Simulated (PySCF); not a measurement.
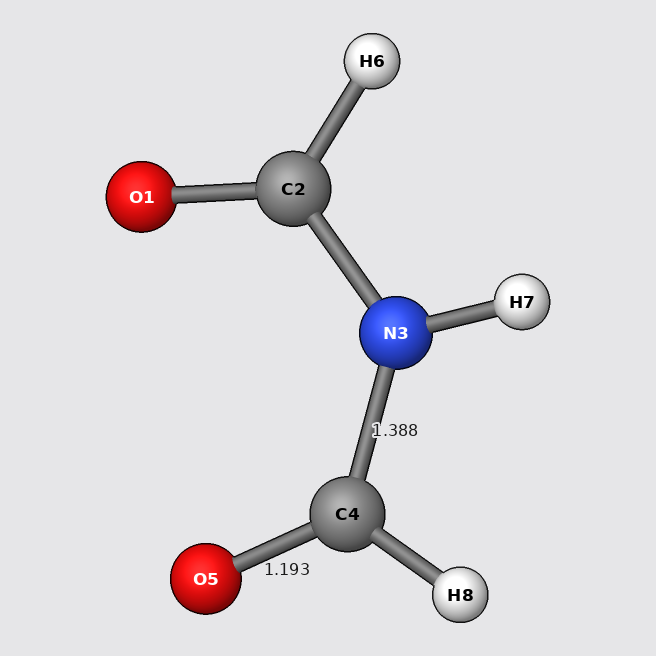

Bond lengths are marked in Å; every bond is drawn as one stick. The computed structure is the end point of a PBE0-D3(BJ)/def2-TZVP optimisation. No frequency run is at hand to confirm it as a minimum.

Assign a bond order to each marked bond.

Answer. N3–C4 single; C4–O5 double.

Give the structure as SMILES.

Answer. O=CNC=O

The PBE0-D3(BJ)/def2-TZVP geometry optimisation behind this (8 atoms in its input) took 89 s of wall time on one thread of Arm Neoverse V1, with a peak memory of 0.69 GiB. The host was shared with other jobs.
